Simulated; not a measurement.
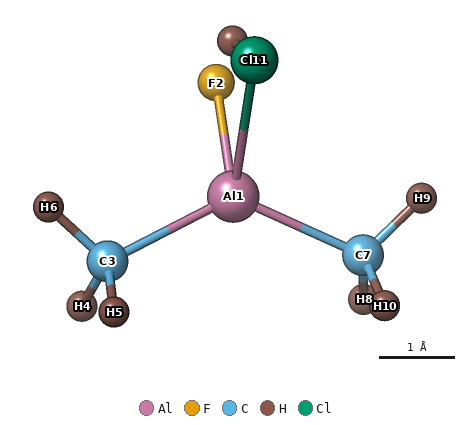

Fig. 1: The starting structure (ball-and-stick view, seen at a tilt; atoms are numbered from 1 in the order of the input). Sticks mark near contacts.

C₂H₇AlClF: molecular dynamics (part 1 of 4)

The run: molecular dynamics of C₂H₇AlClF. Method and program: RKS PBE0-D4/def2-SVP.

It belongs to a series of runs on one base structure; here: dynamics from the highest image of the converged band. Figures and captions count atoms from 1; the log counts them from 0 in places.

Output
```
Engine: dft, x86_64-unknown-linux-gnu
Functional definition: PBE0
  parameter a = 0.25
  parameter kappa = 0.804
  parameter beta = 0.06672455060314922
  exchange = (1 - a)*pbe_x(kappa = kappa, mu = beta*pi^2/3) + a*exact_x
  correlation = pbe_c(beta = beta)
1186 factors; integrals over basis functions are off by at most 3.9e-4 eV
mean field evaluation 1: about -23995.8489 eV, gradient 6.4e1 eV
mean field evaluation 2: about -23992.7714 eV, gradient 7.2e1 eV
mean field evaluation 4: about -24005.3025 eV, gradient 3.0e0 eV
mean field evaluation 8: about -24005.3355 eV, gradient 7.8e-2 eV
mean field -24005.33555184 eV, -882.1798101292 hartree, gradient 1.4e-5 eV, S^2 0.000000; 0 other end points of the search recorded, 0 dependent functions left out
the calculation of the forces begins
reference -24005.33558154 eV, -882.1798112207 hartree; 29, 29 occupied and 84, 84 virtual orbitals, 1186 factors
md step     0: t =     0.00 fs  T =   300.0 K  F+E_penalty+E_count = -24005.53408208 eV  E_kin = 0.387780 eV  conserved = -24005.14630208 eV  (26 SCF iters)
these checks for a lower state are left out or cut short: starts, cluster_reference, orbital_swaps, neighbouring_geometries, increment
1186 factors; integrals over basis functions are off by at most 4.1e-4 eV
mean field evaluation 16: about -24005.3080 eV, gradient 1.1e0 eV
mean field -24005.32720545 eV, -882.1795034051 hartree, gradient 6.6e-6 eV, S^2 0.000000; 0 other end points of the search recorded, 0 dependent functions left out
the calculation of the forces begins
reference -24005.32723514 eV, -882.1795044960 hartree; 29, 29 occupied and 84, 84 virtual orbitals, 1186 factors
md step     1: t =     0.50 fs  T =   293.7 K  F+E_penalty+E_count = -24005.52578682 eV  E_kin = 0.379660 eV  conserved = -24005.14612642 eV  (28 SCF iters)
[... from here on the SCF iterations and repeated set-up lines of each step are left out, up to the last step ...]
md step     2: t =     1.00 fs  T =   276.6 K  F+E_penalty+E_count = -24005.50329449 eV  E_kin = 0.357542 eV  conserved = -24005.14575268 eV  (28 SCF iters)
md step     3: t =     1.50 fs  T =   253.0 K  F+E_penalty+E_count = -24005.47233942 eV  E_kin = 0.327035 eV  conserved = -24005.14530420 eV  (29 SCF iters)
md step     4: t =     2.00 fs  T =   228.2 K  F+E_penalty+E_count = -24005.43991425 eV  E_kin = 0.295009 eV  conserved = -24005.14490553 eV  (30 SCF iters)
md step     5: t =     2.50 fs  T =   207.1 K  F+E_penalty+E_count = -24005.41229230 eV  E_kin = 0.267639 eV  conserved = -24005.14465283 eV  (30 SCF iters)
md step     6: t =     3.00 fs  T =   192.6 K  F+E_penalty+E_count = -24005.39348836 eV  E_kin = 0.248895 eV  conserved = -24005.14459349 eV  (30 SCF iters)
md step     7: t =     3.50 fs  T =   185.5 K  F+E_penalty+E_count = -24005.38448462 eV  E_kin = 0.239763 eV  conserved = -24005.14472128 eV  (29 SCF iters)
md step     8: t =     4.00 fs  T =   184.4 K  F+E_penalty+E_count = -24005.38331222 eV  E_kin = 0.238327 eV  conserved = -24005.14498474 eV  (30 SCF iters)
md step     9: t =     4.50 fs  T =   186.1 K  F+E_penalty+E_count = -24005.38586626 eV  E_kin = 0.240564 eV  conserved = -24005.14530233 eV  (29 SCF iters)
md step    10: t =     5.00 fs  T =   186.9 K  F+E_penalty+E_count = -24005.38721441 eV  E_kin = 0.241636 eV  conserved = -24005.14557853 eV  (29 SCF iters)
md step    11: t =     5.50 fs  T =   183.7 K  F+E_penalty+E_count = -24005.38313616 eV  E_kin = 0.237417 eV  conserved = -24005.14571911 eV  (29 SCF iters)
md step    12: t =     6.00 fs  T =   174.8 K  F+E_penalty+E_count = -24005.37161240 eV  E_kin = 0.225958 eV  conserved = -24005.14565434 eV  (29 SCF iters)
md step    13: t =     6.50 fs  T =   161.3 K  F+E_penalty+E_count = -24005.35387988 eV  E_kin = 0.208508 eV  conserved = -24005.14537186 eV  (30 SCF iters)
md step    14: t =     7.00 fs  T =   146.7 K  F+E_penalty+E_count = -24005.33454563 eV  E_kin = 0.189599 eV  conserved = -24005.14494656 eV  (30 SCF iters)
md step    15: t =     7.50 fs  T =   136.0 K  F+E_penalty+E_count = -24005.32034609 eV  E_kin = 0.175808 eV  conserved = -24005.14453810 eV  (24 SCF iters)
md step    16: t =     8.00 fs  T =   134.1 K  F+E_penalty+E_count = -24005.31764823 eV  E_kin = 0.173315 eV  conserved = -24005.14433306 eV  (23 SCF iters)
md step    17: t =     8.50 fs  T =   143.2 K  F+E_penalty+E_count = -24005.32960020 eV  E_kin = 0.185151 eV  conserved = -24005.14444957 eV  (23 SCF iters)
md step    18: t =     9.00 fs  T =   162.1 K  F+E_penalty+E_count = -24005.35436367 eV  E_kin = 0.209500 eV  conserved = -24005.14486347 eV  (26 SCF iters)
md step    19: t =     9.50 fs  T =   185.7 K  F+E_penalty+E_count = -24005.38549497 eV  E_kin = 0.240078 eV  conserved = -24005.14541654 eV  (30 SCF iters)
md step    20: t =    10.00 fs  T =   207.7 K  F+E_penalty+E_count = -24005.41435375 eV  E_kin = 0.268453 eV  conserved = -24005.14590052 eV  (28 SCF iters)
md step    21: t =    10.50 fs  T =   222.1 K  F+E_penalty+E_count = -24005.43329827 eV  E_kin = 0.287142 eV  conserved = -24005.14615589 eV  (29 SCF iters)
md step    22: t =    11.00 fs  T =   225.9 K  F+E_penalty+E_count = -24005.43818058 eV  E_kin = 0.292053 eV  conserved = -24005.14612709 eV  (29 SCF iters)
md step    23: t =    11.50 fs  T =   219.3 K  F+E_penalty+E_count = -24005.42927144 eV  E_kin = 0.283411 eV  conserved = -24005.14586078 eV  (28 SCF iters)
md step    24: t =    12.00 fs  T =   205.1 K  F+E_penalty+E_count = -24005.41059457 eV  E_kin = 0.265126 eV  conserved = -24005.14546844 eV  (28 SCF iters)
md step    25: t =    12.50 fs  T =   188.1 K  F+E_penalty+E_count = -24005.38821717 eV  E_kin = 0.243138 eV  conserved = -24005.14507929 eV  (30 SCF iters)
md step    26: t =    13.00 fs  T =   172.9 K  F+E_penalty+E_count = -24005.36822711 eV  E_kin = 0.223428 eV  conserved = -24005.14479941 eV  (24 SCF iters)
md step    27: t =    13.50 fs  T =   162.7 K  F+E_penalty+E_count = -24005.35504412 eV  E_kin = 0.210357 eV  conserved = -24005.14468687 eV  (23 SCF iters)
md step    28: t =    14.00 fs  T =   159.2 K  F+E_penalty+E_count = -24005.35046953 eV  E_kin = 0.205722 eV  conserved = -24005.14474714 eV  (24 SCF iters)
md step    29: t =    14.50 fs  T =   161.4 K  F+E_penalty+E_count = -24005.35356792 eV  E_kin = 0.208624 eV  conserved = -24005.14494411 eV  (24 SCF iters)
md step    30: t =    15.00 fs  T =   167.1 K  F+E_penalty+E_count = -24005.36122200 eV  E_kin = 0.216004 eV  conserved = -24005.14521794 eV  (24 SCF iters)
md step    31: t =    15.50 fs  T =   173.0 K  F+E_penalty+E_count = -24005.36910183 eV  E_kin = 0.223605 eV  conserved = -24005.14549655 eV  (30 SCF iters)
md step    32: t =    16.00 fs  T =   175.7 K  F+E_penalty+E_count = -24005.37284328 eV  E_kin = 0.227140 eV  conserved = -24005.14570332 eV  (29 SCF iters)
md step    33: t =    16.50 fs  T =   172.9 K  F+E_penalty+E_count = -24005.36929150 eV  E_kin = 0.223525 eV  conserved = -24005.14576673 eV  (29 SCF iters)
md step    34: t =    17.00 fs  T =   164.0 K  F+E_penalty+E_count = -24005.35762698 eV  E_kin = 0.211987 eV  conserved = -24005.14564015 eV  (30 SCF iters)
md step    35: t =    17.50 fs  T =   150.6 K  F+E_penalty+E_count = -24005.34004645 eV  E_kin = 0.194715 eV  conserved = -24005.14533155 eV  (29 SCF iters)
md step    36: t =    18.00 fs  T =   136.7 K  F+E_penalty+E_count = -24005.32156036 eV  E_kin = 0.176635 eV  conserved = -24005.14492511 eV  (30 SCF iters)
md step    37: t =    18.50 fs  T =   126.9 K  F+E_penalty+E_count = -24005.30861854 eV  E_kin = 0.164049 eV  conserved = -24005.14456951 eV  (26 SCF iters)
md step    38: t =    19.00 fs  T =   125.6 K  F+E_penalty+E_count = -24005.30678883 eV  E_kin = 0.162369 eV  conserved = -24005.14441975 eV  (24 SCF iters)
md step    39: t =    19.50 fs  T =   134.5 K  F+E_penalty+E_count = -24005.31838906 eV  E_kin = 0.173833 eV  conserved = -24005.14455613 eV  (23 SCF iters)
md step    40: t =    20.00 fs  T =   151.9 K  F+E_penalty+E_count = -24005.34128834 eV  E_kin = 0.196357 eV  conserved = -24005.14493183 eV  (23 SCF iters)
md step    41: t =    20.50 fs  T =   173.5 K  F+E_penalty+E_count = -24005.36963277 eV  E_kin = 0.224239 eV  conserved = -24005.14539336 eV  (30 SCF iters)
md step    42: t =    21.00 fs  T =   193.7 K  F+E_penalty+E_count = -24005.39618274 eV  E_kin = 0.250420 eV  conserved = -24005.14576230 eV  (29 SCF iters)
md step    43: t =    21.50 fs  T =   208.2 K  F+E_penalty+E_count = -24005.41505642 eV  E_kin = 0.269137 eV  conserved = -24005.14591989 eV  (29 SCF iters)
md step    44: t =    22.00 fs  T =   214.9 K  F+E_penalty+E_count = -24005.42359919 eV  E_kin = 0.277752 eV  conserved = -24005.14584670 eV  (28 SCF iters)
md step    45: t =    22.50 fs  T =   214.4 K  F+E_penalty+E_count = -24005.42274669 eV  E_kin = 0.277137 eV  conserved = -24005.14560951 eV  (29 SCF iters)
md step    46: t =    23.00 fs  T =   209.4 K  F+E_penalty+E_count = -24005.41604722 eV  E_kin = 0.270730 eV  conserved = -24005.14531678 eV  (29 SCF iters)
md step    47: t =    23.50 fs  T =   203.4 K  F+E_penalty+E_count = -24005.40800228 eV  E_kin = 0.262931 eV  conserved = -24005.14507107 eV  (30 SCF iters)
md step    48: t =    24.00 fs  T =   199.2 K  F+E_penalty+E_count = -24005.40245864 eV  E_kin = 0.257522 eV  conserved = -24005.14493697 eV  (23 SCF iters)
md step    49: t =    24.50 fs  T =   198.5 K  F+E_penalty+E_count = -24005.40155908 eV  E_kin = 0.256626 eV  conserved = -24005.14493304 eV  (24 SCF iters)
md step    50: t =    25.00 fs  T =   201.4 K  F+E_penalty+E_count = -24005.40540778 eV  E_kin = 0.260367 eV  conserved = -24005.14504097 eV  (23 SCF iters)
md step    51: t =    25.50 fs  T =   206.6 K  F+E_penalty+E_count = -24005.41232547 eV  E_kin = 0.267103 eV  conserved = -24005.14522203 eV  (24 SCF iters)
md step    52: t =    26.00 fs  T =   212.0 K  F+E_penalty+E_count = -24005.41945901 eV  E_kin = 0.274031 eV  conserved = -24005.14542799 eV  (30 SCF iters)
md step    53: t =    26.50 fs  T =   215.0 K  F+E_penalty+E_count = -24005.42356733 eV  E_kin = 0.277962 eV  conserved = -24005.14560570 eV  (29 SCF iters)
md step    54: t =    27.00 fs  T =   213.7 K  F+E_penalty+E_count = -24005.42189178 eV  E_kin = 0.276191 eV  conserved = -24005.14570061 eV  (30 SCF iters)
md step    55: t =    27.50 fs  T =   206.8 K  F+E_penalty+E_count = -24005.41302398 eV  E_kin = 0.267355 eV  conserved = -24005.14566876 eV  (29 SCF iters)
md step    56: t =    28.00 fs  T =   195.0 K  F+E_penalty+E_count = -24005.39757963 eV  E_kin = 0.252084 eV  conserved = -24005.14549532 eV  (29 SCF iters)
md step    57: t =    28.50 fs  T =   180.4 K  F+E_penalty+E_count = -24005.37838414 eV  E_kin = 0.233170 eV  conserved = -24005.14521417 eV  (26 SCF iters)
md step    58: t =    29.00 fs  T =   166.3 K  F+E_penalty+E_count = -24005.35989718 eV  E_kin = 0.214986 eV  conserved = -24005.14491113 eV  (24 SCF iters)
md step    59: t =    29.50 fs  T =   156.4 K  F+E_penalty+E_count = -24005.34685509 eV  E_kin = 0.202155 eV  conserved = -24005.14469985 eV  (23 SCF iters)
md step    60: t =    30.00 fs  T =   153.1 K  F+E_penalty+E_count = -24005.34252206 eV  E_kin = 0.197850 eV  conserved = -24005.14467246 eV  (23 SCF iters)
md step    61: t =    30.50 fs  T =   156.6 K  F+E_penalty+E_count = -24005.34729852 eV  E_kin = 0.202449 eV  conserved = -24005.14484977 eV  (24 SCF iters)
md step    62: t =    31.00 fs  T =   165.0 K  F+E_penalty+E_count = -24005.35842917 eV  E_kin = 0.213267 eV  conserved = -24005.14516216 eV  (24 SCF iters)
md step    63: t =    31.50 fs  T =   174.5 K  F+E_penalty+E_count = -24005.37106884 eV  E_kin = 0.225587 eV  conserved = -24005.14548217 eV  (30 SCF iters)
md step    64: t =    32.00 fs  T =   181.4 K  F+E_penalty+E_count = -24005.38022642 eV  E_kin = 0.234539 eV  conserved = -24005.14568705 eV  (29 SCF iters)
md step    65: t =    32.50 fs  T =   183.3 K  F+E_penalty+E_count = -24005.38264898 eV  E_kin = 0.236935 eV  conserved = -24005.14571369 eV  (29 SCF iters)
md step    66: t =    33.00 fs  T =   179.7 K  F+E_penalty+E_count = -24005.37781717 eV  E_kin = 0.232241 eV  conserved = -24005.14557613 eV  (29 SCF iters)
md step    67: t =    33.50 fs  T =   172.1 K  F+E_penalty+E_count = -24005.36776415 eV  E_kin = 0.222418 eV  conserved = -24005.14534631 eV  (30 SCF iters)
md step    68: t =    34.00 fs  T =   163.1 K  F+E_penalty+E_count = -24005.35599613 eV  E_kin = 0.210882 eV  conserved = -24005.14511457 eV  (30 SCF iters)
md step    69: t =    34.50 fs  T =   155.6 K  F+E_penalty+E_count = -24005.34610309 eV  E_kin = 0.201150 eV  conserved = -24005.14495285 eV  (24 SCF iters)
md step    70: t =    35.00 fs  T =   151.4 K  F+E_penalty+E_count = -24005.34062330 eV  E_kin = 0.195727 eV  conserved = -24005.14489629 eV  (23 SCF iters)
md step    71: t =    35.50 fs  T =   151.3 K  F+E_penalty+E_count = -24005.34046562 eV  E_kin = 0.195522 eV  conserved = -24005.14494388 eV  (23 SCF iters)
md step    72: t =    36.00 fs  T =   154.6 K  F+E_penalty+E_count = -24005.34489527 eV  E_kin = 0.199824 eV  conserved = -24005.14507121 eV  (24 SCF iters)
md step    73: t =    36.50 fs  T =   159.9 K  F+E_penalty+E_count = -24005.35190788 eV  E_kin = 0.206666 eV  conserved = -24005.14524223 eV  (23 SCF iters)
md step    74: t =    37.00 fs  T =   165.1 K  F+E_penalty+E_count = -24005.35881096 eV  E_kin = 0.213396 eV  conserved = -24005.14541530 eV  (23 SCF iters)
md step    75: t =    37.50 fs  T =   168.2 K  F+E_penalty+E_count = -24005.36290589 eV  E_kin = 0.217360 eV  conserved = -24005.14554615 eV  (29 SCF iters)
md step    76: t =    38.00 fs  T =   167.6 K  F+E_penalty+E_count = -24005.36220276 eV  E_kin = 0.216609 eV  conserved = -24005.14559381 eV  (30 SCF iters)
md step    77: t =    38.50 fs  T =   162.9 K  F+E_penalty+E_count = -24005.35605964 eV  E_kin = 0.210527 eV  conserved = -24005.14553265 eV  (27 SCF iters)
md step    78: t =    39.00 fs  T =   154.9 K  F+E_penalty+E_count = -24005.34555904 eV  E_kin = 0.200193 eV  conserved = -24005.14536639 eV  (29 SCF iters)
md step    79: t =    39.50 fs  T =   145.7 K  F+E_penalty+E_count = -24005.33340726 eV  E_kin = 0.188269 eV  conserved = -24005.14513818 eV  (25 SCF iters)
md step    80: t =    40.00 fs  T =   137.9 K  F+E_penalty+E_count = -24005.32322413 eV  E_kin = 0.178298 eV  conserved = -24005.14492626 eV  (23 SCF iters)
md step    81: t =    40.50 fs  T =   134.2 K  F+E_penalty+E_count = -24005.31831420 eV  E_kin = 0.173496 eV  conserved = -24005.14481800 eV  (23 SCF iters)
md step    82: t =    41.00 fs  T =   135.7 K  F+E_penalty+E_count = -24005.32032982 eV  E_kin = 0.175462 eV  conserved = -24005.14486787 eV  (23 SCF iters)
md step    83: t =    41.50 fs  T =   141.9 K  F+E_penalty+E_count = -24005.32846662 eV  E_kin = 0.183406 eV  conserved = -24005.14506032 eV  (23 SCF iters)
md step    84: t =    42.00 fs  T =   150.4 K  F+E_penalty+E_count = -24005.33972221 eV  E_kin = 0.194412 eV  conserved = -24005.14531017 eV  (23 SCF iters)
md step    85: t =    42.50 fs  T =   158.4 K  F+E_penalty+E_count = -24005.35019896 eV  E_kin = 0.204693 eV  conserved = -24005.14550624 eV  (30 SCF iters)
md step    86: t =    43.00 fs  T =   163.4 K  F+E_penalty+E_count = -24005.35679425 eV  E_kin = 0.211223 eV  conserved = -24005.14557104 eV  (29 SCF iters)
md step    87: t =    43.50 fs  T =   164.7 K  F+E_penalty+E_count = -24005.35839014 eV  E_kin = 0.212893 eV  conserved = -24005.14549680 eV  (30 SCF iters)
md step    88: t =    44.00 fs  T =   163.0 K  F+E_penalty+E_count = -24005.35600010 eV  E_kin = 0.210661 eV  conserved = -24005.14533893 eV  (30 SCF iters)
md step    89: t =    44.50 fs  T =   160.0 K  F+E_penalty+E_count = -24005.35195575 eV  E_kin = 0.206777 eV  conserved = -24005.14517838 eV  (30 SCF iters)
md step    90: t =    45.00 fs  T =   157.5 K  F+E_penalty+E_count = -24005.34868650 eV  E_kin = 0.203607 eV  conserved = -24005.14507941 eV  (30 SCF iters)
md step    91: t =    45.50 fs  T =   156.8 K  F+E_penalty+E_count = -24005.34772869 eV  E_kin = 0.202663 eV  conserved = -24005.14506552 eV  (25 SCF iters)
md step    92: t =    46.00 fs  T =   158.0 K  F+E_penalty+E_count = -24005.34933518 eV  E_kin = 0.204213 eV  conserved = -24005.14512198 eV  (25 SCF iters)
md step    93: t =    46.50 fs  T =   160.5 K  F+E_penalty+E_count = -24005.35266645 eV  E_kin = 0.207451 eV  conserved = -24005.14521570 eV  (25 SCF iters)
md step    94: t =    47.00 fs  T =   163.2 K  F+E_penalty+E_count = -24005.35628708 eV  E_kin = 0.210973 eV  conserved = -24005.14531382 eV  (24 SCF iters)
md step    95: t =    47.50 fs  T =   165.0 K  F+E_penalty+E_count = -24005.35868420 eV  E_kin = 0.213292 eV  conserved = -24005.14539214 eV  (23 SCF iters)
md step    96: t =    48.00 fs  T =   165.0 K  F+E_penalty+E_count = -24005.35866962 eV  E_kin = 0.213236 eV  conserved = -24005.14543390 eV  (23 SCF iters)
md step    97: t =    48.50 fs  T =   162.6 K  F+E_penalty+E_count = -24005.35566424 eV  E_kin = 0.210237 eV  conserved = -24005.14542693 eV  (23 SCF iters)
md step    98: t =    49.00 fs  T =   158.2 K  F+E_penalty+E_count = -24005.34989423 eV  E_kin = 0.204529 eV  conserved = -24005.14536515 eV  (23 SCF iters)
md step    99: t =    49.50 fs  T =   152.6 K  F+E_penalty+E_count = -24005.34247275 eV  E_kin = 0.197219 eV  conserved = -24005.14525355 eV  (26 SCF iters)
md step   100: t =    50.00 fs  T =   147.1 K  F+E_penalty+E_count = -24005.33528737 eV  E_kin = 0.190172 eV  conserved = -24005.14511502 eV  (25 SCF iters)
md step   101: t =    50.50 fs  T =   143.6 K  F+E_penalty+E_count = -24005.33060669 eV  E_kin = 0.185615 eV  conserved = -24005.14499136 eV  (25 SCF iters)
md step   102: t =    51.00 fs  T =   143.5 K  F+E_penalty+E_count = -24005.33040517 eV  E_kin = 0.185471 eV  conserved = -24005.14493391 eV  (25 SCF iters)
md step   103: t =    51.50 fs  T =   147.4 K  F+E_penalty+E_count = -24005.33556846 eV  E_kin = 0.190588 eV  conserved = -24005.14498088 eV  (25 SCF iters)
md step   104: t =    52.00 fs  T =   154.9 K  F+E_penalty+E_count = -24005.34533390 eV  E_kin = 0.200205 eV  conserved = -24005.14512914 eV  (29 SCF iters)
md step   105: t =    52.50 fs  T =   164.0 K  F+E_penalty+E_count = -24005.35737316 eV  E_kin = 0.212049 eV  conserved = -24005.14532377 eV  (30 SCF iters)
md step   106: t =    53.00 fs  T =   172.7 K  F+E_penalty+E_count = -24005.36865211 eV  E_kin = 0.223171 eV  conserved = -24005.14548092 eV  (29 SCF iters)
md step   107: t =    53.50 fs  T =   178.8 K  F+E_penalty+E_count = -24005.37671199 eV  E_kin = 0.231179 eV  conserved = -24005.14553314 eV  (30 SCF iters)
md step   108: t =    54.00 fs  T =   182.0 K  F+E_penalty+E_count = -24005.38069065 eV  E_kin = 0.235223 eV  conserved = -24005.14546757 eV  (30 SCF iters)
md step   109: t =    54.50 fs  T =   182.7 K  F+E_penalty+E_count = -24005.38152738 eV  E_kin = 0.236198 eV  conserved = -24005.14532980 eV  (30 SCF iters)
md step   110: t =    55.00 fs  T =   182.6 K  F+E_penalty+E_count = -24005.38128631 eV  E_kin = 0.236092 eV  conserved = -24005.14519444 eV  (29 SCF iters)
md step   111: t =    55.50 fs  T =   183.3 K  F+E_penalty+E_count = -24005.38202498 eV  E_kin = 0.236900 eV  conserved = -24005.14512456 eV  (29 SCF iters)
md step   112: t =    56.00 fs  T =   185.4 K  F+E_penalty+E_count = -24005.38482506 eV  E_kin = 0.239683 eV  conserved = -24005.14514254 eV  (30 SCF iters)
md step   113: t =    56.50 fs  T =   188.9 K  F+E_penalty+E_count = -24005.38942880 eV  E_kin = 0.244201 eV  conserved = -24005.14522788 eV  (30 SCF iters)
md step   114: t =    57.00 fs  T =   192.8 K  F+E_penalty+E_count = -24005.39452666 eV  E_kin = 0.249189 eV  conserved = -24005.14533767 eV  (31 SCF iters)
md step   115: t =    57.50 fs  T =   195.7 K  F+E_penalty+E_count = -24005.39840361 eV  E_kin = 0.252973 eV  conserved = -24005.14543097 eV  (31 SCF iters)
```

Cost: the PBE0-D4/def2-SVP dynamics run behind this (12 atoms in its input) took 3.1 min of wall time on 4 threads of Intel Xeon 6975P-C (Granite Rapids), with a peak memory of 0.28 GiB. Launch command: `dft run input.yaml --threads 4 --pin off --max-ram 5120MiB --backend cpu --events-out ev --progress --plain --runs-dir out`. The host was shared, so the time is rough. The program was a development build.
